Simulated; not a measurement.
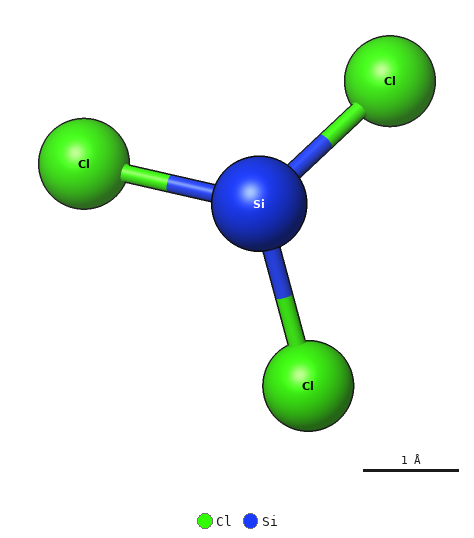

**Figure 1.** The input geometry (ball-and-stick view, seen at a tilt).

**Geometry relaxation, with input and output: SiCl3 (charge −1)**

System: SiCl3, charge −1.
Method: wB97X-V/def2-SVP, RKS.

The geometry comes from this level: PBE0-D4/def2-TZVP. Figures and captions count atoms from 1; the log counts them from 0 in places.

## The program's output
```
The last accepted step is kept in runs//last_step.txt (removed where the run ends without a failure and the disk answers)
Functional definition: wB97X-V
  name "wB97X-V"
  parameter omega = 0.3/bohr
  parameter cx = 0.167
  parameter cx1 = 0.603
  parameter cx2 = 1.194
  parameter css0 = 0.556
  parameter css1 = -0.257
  parameter cos0 = 1.219
  parameter cos1 = -1.850
  parameter b = 6.0
  parameter c = 0.01
  exchange = spin_sum(e_x_unif_sr(omega)*poly(b97_u_x, 1 - cx, cx1, cx2)) + cx*exact_x_sr(omega) + exact_x_lr(omega)
  correlation = spin_sum(e_c_pw_same_spin*poly(b97_u_same, css0, css1))
      + integral(e_c_pw_opposite_spin*poly(b97_u_opposite, cos0, cos1)) + vv10(b, c)
692 factors; integrals over basis functions are off by at most 1.1e-4 eV
240 factors; integrals over basis functions are off by at most 3.6e-7 eV
mean field evaluation 1: about -45427.6613 eV, gradient 1.6e1 eV
mean field evaluation 2: about -45428.2117 eV, gradient 9.7e0 eV
mean field evaluation 4: about -45428.4643 eV, gradient 4.5e-1 eV
mean field evaluation 8: about -45428.4734 eV, gradient 7.5e-3 eV
mean field -45428.47335614 eV, -1669.4656033129 hartree, gradient 3.8e-5 eV, S^2 0.000000; 0 other end points of the search recorded, 0 dependent functions left out
the calculation of the forces begins
reference -45428.47335499 eV, -1669.4656032709 hartree; 33, 33 occupied and 39, 39 virtual orbitals, 692 factors
relax step   1: F+E_penalty+E_count = -45428.47335614 eV  Δ(F+E_penalty+E_count) = +0.000e0 eV  max|allowed force component| = 4.531e0 eV/Å  Δτ_max = 0.0000 Å  (25 SCF iters, accepted)
these checks for a lower state are left out or cut short: starts, cluster_reference, orbital_swaps, neighbouring_geometries, increment
692 factors; integrals over basis functions are off by at most 1.1e-4 eV
240 factors; integrals over basis functions are off by at most 3.6e-7 eV
mean field evaluation 16: about -45429.1974 eV, gradient 1.2e1 eV
mean field -45429.54726249 eV, -1669.5050686433 hartree, gradient 1.7e-5 eV, S^2 0.000000; 0 other end points of the search recorded, 0 dependent functions left out
the calculation of the forces begins
reference -45429.54726135 eV, -1669.5050686015 hartree; 33, 33 occupied and 39, 39 virtual orbitals, 692 factors
relax step   2: F+E_penalty+E_count = -45429.54726249 eV  Δ(F+E_penalty+E_count) = -1.074e0 eV  max|allowed force component| = 1.317e0 eV/Å  Δτ_max = 0.1947 Å  (29 SCF iters, accepted)
these checks for a lower state are left out or cut short: starts, cluster_reference, orbital_swaps, neighbouring_geometries, increment
692 factors; integrals over basis functions are off by at most 1.1e-4 eV
240 factors; integrals over basis functions are off by at most 3.6e-7 eV
mean field -45429.66781313 eV, -1669.5094987976 hartree, gradient 8.0e-6 eV, S^2 0.000000; 0 other end points of the search recorded, 0 dependent functions left out
the calculation of the forces begins
reference -45429.66781199 eV, -1669.5094987558 hartree; 33, 33 occupied and 39, 39 virtual orbitals, 692 factors
relax step   3: F+E_penalty+E_count = -45429.66781313 eV  Δ(F+E_penalty+E_count) = -1.206e-1 eV  max|allowed force component| = 6.841e-2 eV/Å  Δτ_max = 0.1156 Å  (28 SCF iters, accepted)
these checks for a lower state are left out or cut short: starts, cluster_reference, orbital_swaps, neighbouring_geometries, increment
692 factors; integrals over basis functions are off by at most 1.1e-4 eV
240 factors; integrals over basis functions are off by at most 3.6e-7 eV
mean field evaluation 32: about -45429.6685 eV, gradient 4.1e-4 eV
mean field -45429.66847303 eV, -1669.5095230485 hartree, gradient 1.3e-5 eV, S^2 0.000000; 0 other end points of the search recorded, 0 dependent functions left out
the calculation of the forces begins
reference -45429.66847189 eV, -1669.5095230067 hartree; 33, 33 occupied and 39, 39 virtual orbitals, 692 factors
relax step   4: F+E_penalty+E_count = -45429.66847303 eV  Δ(F+E_penalty+E_count) = -6.599e-4 eV  max|allowed force component| = 1.841e-2 eV/Å  Δτ_max = 0.0057 Å  (23 SCF iters, accepted)
these checks for a lower state are left out or cut short: starts, cluster_reference, orbital_swaps, neighbouring_geometries, increment
692 factors; integrals over basis functions are off by at most 1.1e-4 eV
240 factors; integrals over basis functions are off by at most 3.6e-7 eV
mean field -45429.66850536 eV, -1669.5095242366 hartree, gradient 2.8e-5 eV, S^2 0.000000; 0 other end points of the search recorded, 0 dependent functions left out
the calculation of the forces begins
reference -45429.66850422 eV, -1669.5095241948 hartree; 33, 33 occupied and 39, 39 virtual orbitals, 692 factors
relax step   5: F+E_penalty+E_count = -45429.66850536 eV  Δ(F+E_penalty+E_count) = -3.233e-5 eV  max|allowed force component| = 1.413e-3 eV/Å  Δτ_max = 0.0011 Å  (20 SCF iters, accepted)
```

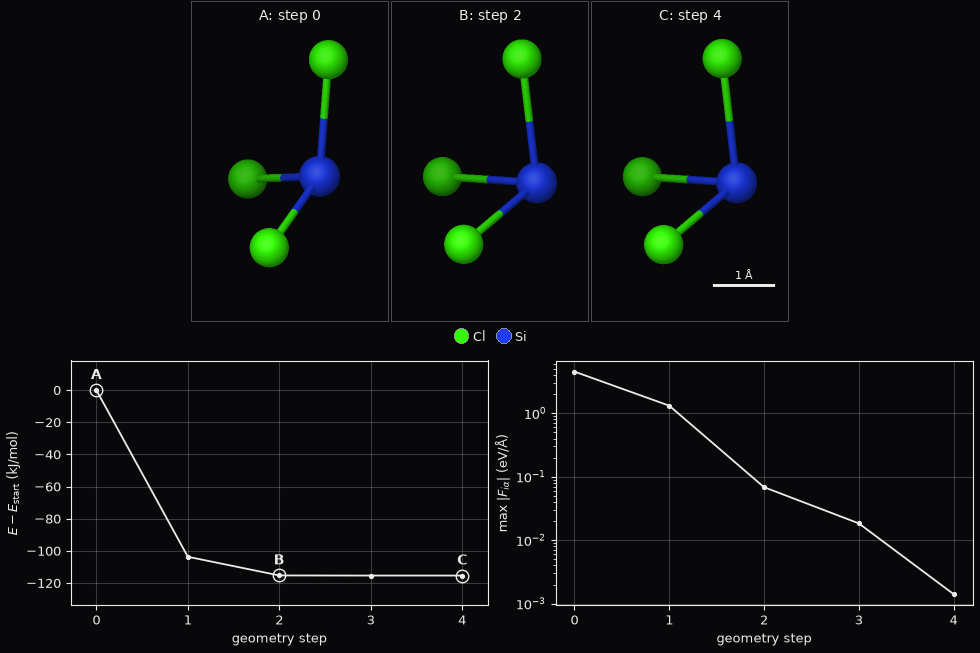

**Figure 2.** Frames of the relaxation (ball-and-stick view, seen at an oblique angle) above the curves, on which the letters mark them (the first geometry is step 0 here and step 1 in the log).

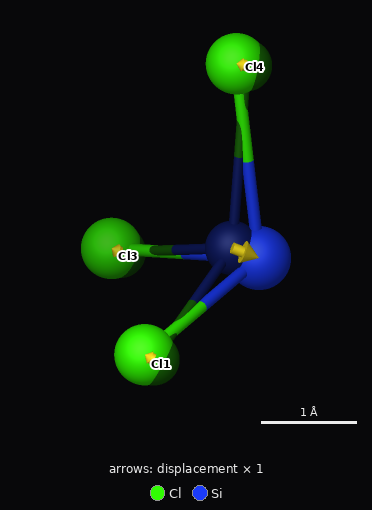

**Figure 3.** Start (faint) and end (solid) with the displacements as yellow arrows, at true length (ball-and-stick view, seen at an oblique angle). The two geometries are laid on each other by the best rigid fit. The largest move after the best rigid fit is that of Si2, 0.31 Å. Largest moves by element: Si 0.31 Å, Cl 0.11 Å. Among the contacts that change: Cl1–Si2 2.043 → 2.198 Å. Among the angles that change: Cl1–Si2–Cl3 109.4° → 97.3°. After 4 geometry steps the energy has fallen by 115.3 kJ/mol. The largest force component goes from 4.5 to 0.0014 eV/Å. (Atoms are counted from 1 in the order of the input.)

```
692 factors; integrals over basis functions are off by at most 1.1e-4 eV
240 factors; integrals over basis functions are off by at most 3.6e-7 eV
mean field -45429.66850536 eV, -1669.5095242366 hartree, gradient 2.8e-5 eV, S^2 0.000000; 1 other end points of the search recorded, 0 dependent functions left out
the calculation of the forces begins
reference -45429.66850422 eV, -1669.5095241948 hartree; 33, 33 occupied and 39, 39 virtual orbitals, 692 factors
Total energy: -45429.66850422 eV, -1669.5095241948 hartree
Atom 0 at    -1.533009    -0.665371     0.955608 Å, force     0.000215     0.000494     0.000315 eV/Å
Atom 1 at     0.186367     0.625332     0.499015 Å, force    -0.000413    -0.001413    -0.001115 eV/Å
Atom 2 at     1.653364    -0.974282     0.152647 Å, force     0.000043     0.000519     0.000353 eV/Å
Atom 3 at    -0.306723     1.014220    -1.607270 Å, force     0.000155     0.000400     0.000447 eV/Å
Dipole moment:    -0.008035    -0.026859    -0.021401 e Å
```

## Trajectory as extended XYZ (Å, eV, eV/Å), 5 frames, from step=1 to step=5
```
4
Properties=species:S:1:pos:R:3:forces:R:3 step=1 energy=-45428.47336
Cl   -1.5248   -0.5916    1.0301   -2.0651  -2.0116   0.0268
Si    0.1161    0.3894    0.3106    1.3500   4.5312   3.6141
Cl    1.6947   -0.9038    0.2190    1.4332  -2.3507  -0.8552
Cl   -0.2860    1.1059   -1.5597   -0.7181  -0.1688  -2.7857
4
Properties=species:S:1:pos:R:3:forces:R:3 step=2 energy=-45429.54726
Cl   -1.5571   -0.6464    1.0041   -0.2978  -0.4904  -0.2230
Si    0.1603    0.5376    0.4288    0.3922   1.3167   1.0514
Cl    1.7004   -0.9623    0.1834    0.0638  -0.5255  -0.3147
Cl   -0.3036    1.0710   -1.6163   -0.1582  -0.3008  -0.5137
4
Properties=species:S:1:pos:R:3:forces:R:3 step=3 energy=-45429.66781
Cl   -1.5278   -0.6639    0.9516   -0.0601  -0.0358   0.0262
Si    0.1864    0.6256    0.4992    0.0170   0.0572   0.0458
Cl    1.6472   -0.9717    0.1515    0.0578  -0.0473  -0.0036
Cl   -0.3059    1.0099   -1.6023   -0.0146   0.0260  -0.0684
4
Properties=species:S:1:pos:R:3:forces:R:3 step=4 energy=-45429.66847
Cl   -1.5322   -0.6650    0.9551   -0.0130  -0.0096   0.0036
Si    0.1862    0.6248    0.4986    0.0055   0.0184   0.0147
Cl    1.6525   -0.9737    0.1526    0.0112  -0.0120  -0.0025
Cl   -0.3065    1.0137   -1.6064   -0.0037   0.0031  -0.0159
4
Properties=species:S:1:pos:R:3:forces:R:3 step=5 energy=-45429.66851
Cl   -1.5330   -0.6654    0.9556    0.0002   0.0005   0.0003
Si    0.1864    0.6253    0.4990   -0.0004  -0.0014  -0.0011
Cl    1.6534   -0.9743    0.1526    0.0000   0.0005   0.0004
Cl   -0.3067    1.0142   -1.6073    0.0002   0.0004   0.0004
```

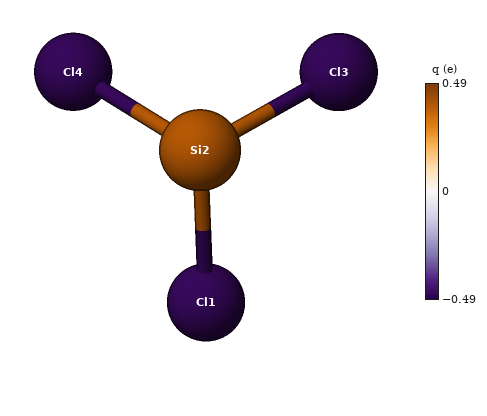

**Figure 4.** Mulliken charges, as the colour of each atom (ball-and-stick view, seen at a tilt; atoms are numbered from 1 in the order of the input). By element: Cl −0.46 and Si +0.39 e.

This output came from the following input.

## Input
```yaml
crystal:
  periodic: [false, false, false]
  atoms:
    - {symbol: Cl, position_ang: [-1.524800, -0.591600, 1.030100]}
    - {symbol: Si, position_ang: [0.116100, 0.389400, 0.310600]}
    - {symbol: Cl, position_ang: [1.694700, -0.903800, 0.219000]}
    - {symbol: Cl, position_ang: [-0.286000, 1.105900, -1.559700]}
basis:
  gaussian:
    orbitals: def2-SVP
total_charge: -1
hamiltonian:
  xc: {name: wB97X-V}
relax: {}
```

Command:
```bash
dft run input.yaml --threads 1 --pin off --max-ram 3480MiB --events-out events.jsonl --progress --plain --runs-dir runs
```

## Results in brief

| quantity | value |
| --- | --- |
| outcome | converged |
| total energy | −1669.509524 hartree |
| basis functions | 72 |
| largest force | 0.002 eV/Å |
| SCF solution under orbital rotations | stable |
| hardware | 1 thread of Intel Xeon @ 2.50GHz (Skylake/Cascade Lake), 12 GiB of memory available, shared host |
| wall time | 55 s |
| peak memory | 0.23 GiB |
